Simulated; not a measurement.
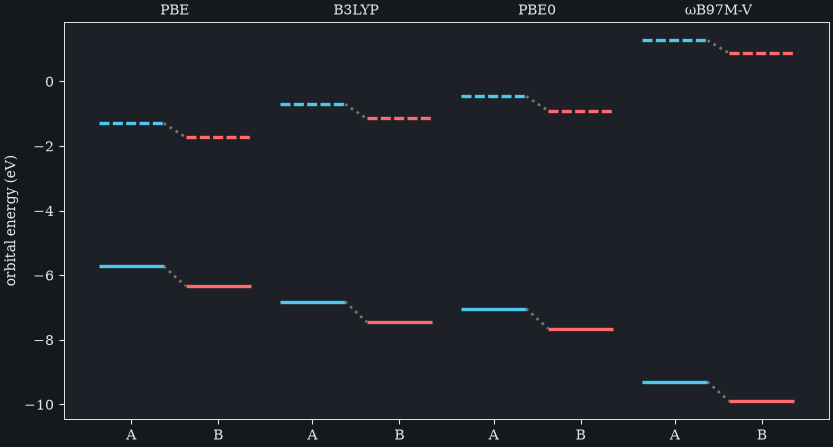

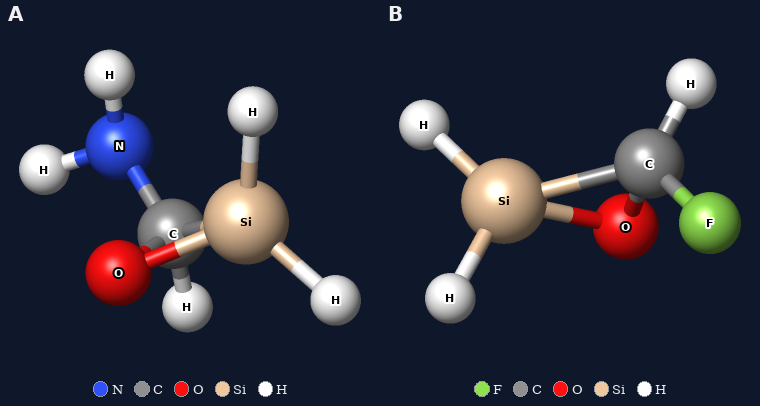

One change: A, CH₅NOSi (SMILES N[C@@H]1O[SiH2]1), becomes B, CH₃FOSi (SMILES F[C@H]1O[SiH2]1). NH₂ on C is replaced by F. HOMO (solid) and LUMO (dashed) computed in def2-TZVPP at PBE0-D4/def2-TZVP geometries, both minima by their frequencies, gas phase. Empty levels above zero depend strongly on the basis.

> What does the change do to HOMO and LUMO?

PBE: the HOMO falls by 0.61 eV, the LUMO falls by 0.43 eV, and the separation goes from 4.43 to 4.60 eV. B3LYP: the HOMO falls by 0.63 eV, the LUMO falls by 0.44 eV, and the separation goes from 6.11 to 6.30 eV. PBE0: the HOMO falls by 0.62 eV, the LUMO falls by 0.44 eV, and the separation goes from 6.57 to 6.75 eV. ωB97M-V: the HOMO falls by 0.60 eV, the LUMO falls by 0.39 eV, and the separation goes from 10.57 to 10.77 eV.

> Do the functionals agree on the effect?

They agree on the direction for both levels; the HOMO shift lies between −0.63 and −0.60 eV and the LUMO shift between −0.44 and −0.39 eV, while the separations themselves differ by up to 6.2 eV between functionals.
